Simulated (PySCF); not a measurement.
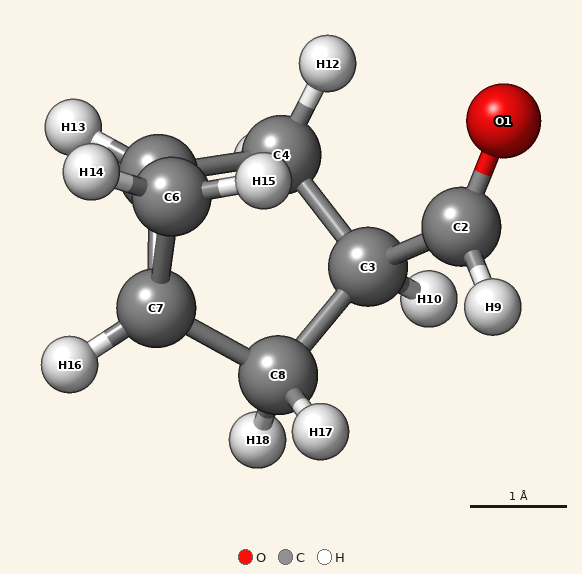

**Figure 1.** The structure as given in the input (ball-and-stick view, seen at a tilt; atoms are numbered from 1 in the order of the input).

**Run report: C₇H₁₀O, NMR shielding calculation**

System: C₇H₁₀O.
Method: GIAO CAM-B3LYP/STO-3G NMR shielding, non-relativistic, gas phase (PySCF 2.14.0).

The geometry comes from this level: GFN2-xTB. It belongs to a series of runs on one base structure; here: CAM-B3LYP/STO-3G; conv 1e-08; level_shift 0.3. Figures and captions count atoms from 1; the log counts them from 0 in places.

Input:
```
{"job": {"kind": "nmr", "xc": "CAM-B3LYP", "basis": "STO-3G", "pop": true, "scf": {"conv": 1e-08, "level_shift": 0.3}}, "charge": 0, "multiplicity": 1}
O      1.801305     1.403371     1.554640
C      1.692598     0.348724     0.995008
C      1.097283     0.136935    -0.373204
C      0.037611     1.201145    -0.704935
C     -1.284526     0.536499    -0.389914
C     -1.396339    -0.138229     0.944328
C     -1.063064    -0.942135    -0.276493
C      0.403617    -1.228124    -0.515070
H      2.081768    -0.582074     1.458739
H      1.951436     0.207217    -1.056063
H      0.074884     1.472621    -1.760976
H      0.206182     2.099692    -0.109483
H     -2.170559     0.951648    -0.846946
H     -2.382010    -0.251785     1.369664
H     -0.626492     0.034609     1.681116
H     -1.776942    -1.661932    -0.649332
H      0.804664    -1.958457     0.190663
H      0.539825    -1.623407    -1.523398
```

The first line tells a small driver script what to run in PySCF; the rest is the geometry in Å.

Launched with:
```bash
OMP_NUM_THREADS=1 python <driver script> task.json out
```

Output:
```
final grid: 143384 points
cycle   1  E = -343.1986310047  dE =  1.925e+00  |g| = 7.376e-01  |ddm| = 5.486e+00
cycle   2  E = -343.3041478547  dE = -1.055e-01  |g| = 6.458e-01  |ddm| = 1.559e+00
cycle   3  E = -343.3900803749  dE = -8.593e-02  |g| = 2.306e-01  |ddm| = 4.475e-01
cycle   4  E = -343.4029170806  dE = -1.284e-02  |g| = 5.777e-02  |ddm| = 2.088e-01
cycle   5  E = -343.4038456947  dE = -9.286e-04  |g| = 1.287e-02  |ddm| = 6.102e-02
cycle   6  E = -343.4039048600  dE = -5.917e-05  |g| = 3.536e-03  |ddm| = 1.637e-02
cycle   7  E = -343.4039105292  dE = -5.669e-06  |g| = 1.188e-03  |ddm| = 5.334e-03
cycle   8  E = -343.4039112039  dE = -6.747e-07  |g| = 4.477e-04  |ddm| = 1.781e-03
cycle   9  E = -343.4039112952  dE = -9.130e-08  |g| = 1.691e-04  |ddm| = 6.230e-04
cycle  10  E = -343.4039113083  dE = -1.308e-08  |g| = 6.518e-05  |ddm| = 2.329e-04
cycle  11  E = -343.4039113103  dE = -1.997e-09  |g| = 2.385e-05  |ddm| = 9.053e-05
level shift removed, Fock matrix diagonalised once more
converged SCF energy = -343.4039113103

GIAO shielding tensors (ppm)
atom      isotropic    diamagn.    paramagn.     s11        s22        s33       span
  0 O     -265.403     383.288    -648.690   -988.137   -280.784    472.713   1460.850
  1 C       98.899     255.479    -156.579      3.899    127.777    165.022    161.122
  2 C      192.028     245.116     -53.088    173.051    193.790    209.244     36.194
  3 C      202.076     245.865     -43.789    175.575    210.638    220.015     44.440
  4 C      211.198     251.495     -40.298    178.585    206.096    248.912     70.328
  5 C      220.775     253.300     -32.526    199.430    217.876    245.019     45.589
  6 C      211.233     251.559     -40.326    179.565    205.206    248.926     69.361
  7 C      200.953     245.670     -44.717    176.658    208.847    217.352     40.694
  8 H       23.488      30.764      -7.276     18.310     23.394     28.760     10.450
  9 H       30.957      31.052      -0.094     25.599     26.887     40.387     14.788
 10 H       31.167      31.409      -0.242     25.669     27.645     40.187     14.518
 11 H       30.946      31.851      -0.905     25.462     27.271     40.106     14.644
 12 H       32.139      31.385       0.753     24.808     28.393     43.215     18.406
 13 H       32.583      31.356       1.226     26.088     27.887     43.773     17.685
 14 H       33.683      34.792      -1.109     25.999     34.663     40.386     14.386
 15 H       32.111      31.395       0.716     24.692     28.480     43.160     18.468
 16 H       31.243      32.053      -0.811     26.365     27.591     39.773     13.407
 17 H       30.979      31.398      -0.419     25.462     27.578     39.897     14.434
```

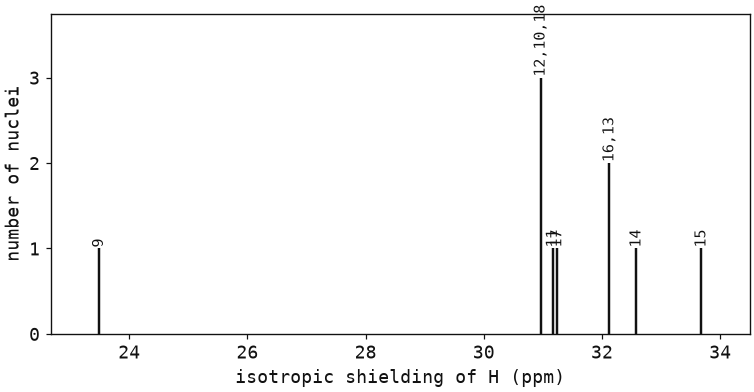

**Figure 2.** Isotropic shieldings of the hydrogen nuclei in this fixed geometry, labelled by atom number; shielding grows to the right, so chemical shift grows to the left. The least shielded is H9 (23.5 ppm), the most shielded H15 (33.7 ppm).

Summary:

- outcome: converged
- total energy: −343.403911 hartree
- HOMO: −5.85 eV
- LUMO: 4.07 eV
- dipole moment: 1.64 D
- isotropic shielding, O: −265.4 ppm
- isotropic shielding, C: 98.9 to 220.8 ppm
- isotropic shielding, H: 23.5 to 33.7 ppm
- hardware: 1 CPU thread, shared host
- wall time: 14 s
- peak memory: 0.47 GiB

Remarks:

Settings chosen away from the usual ones: CAM-B3LYP/STO-3G; conv 1e-08; level_shift 0.3.

Hardware used: one thread of Arm Neoverse N1. The machine was shared with other jobs.
